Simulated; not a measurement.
# Te on Au(100): the work function

The potential energy of an electron, averaged over planes parallel to the surface, for a clean slab of Au(100) and one with Te on its upper face (PBE). Zero is each slab's Fermi level.

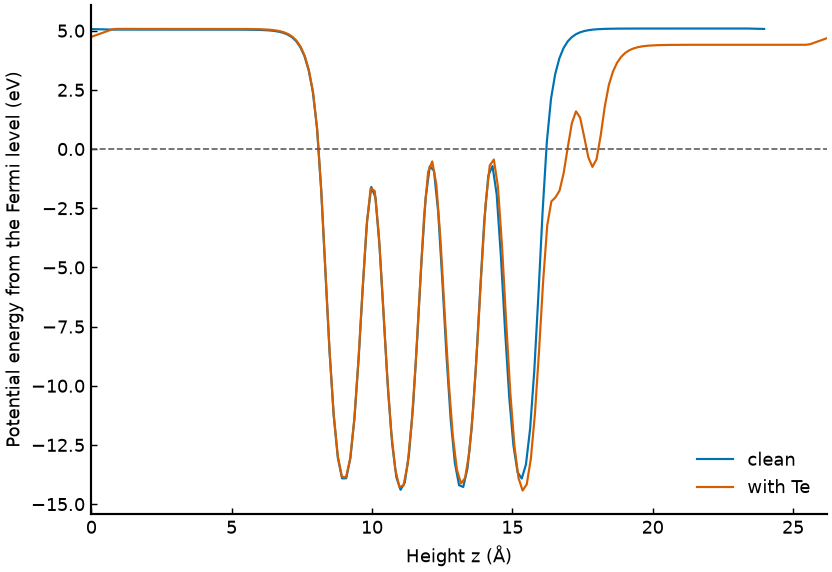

There is one Te atom to 16.6 Å² of surface. Te lowers the work function of the covered face from 5.09 to 4.40 eV; the bare lower face of the same slab stays at 5.07 eV. A drop means that the layer carries a dipole with its positive end outwards, of 0.06 e Å for each adsorbate. The slopes at the cell's edges are the counter-step of the dipole correction.

Values given without a source come from calculations.

Measured cost of the runs behind these results (PBE, cutoff 420 eV), all on 4 threads of Arm Neoverse V1, shared host:

| run | formula | atoms | k-mesh | wall time |
| --- | --- | --- | --- | --- |
| relaxation of atoms | Au | 4 | 10×10×1 | 14 s |
| relaxation of atoms and DOS | TeAu8 | 18 | 5×5×1 | 3 min |
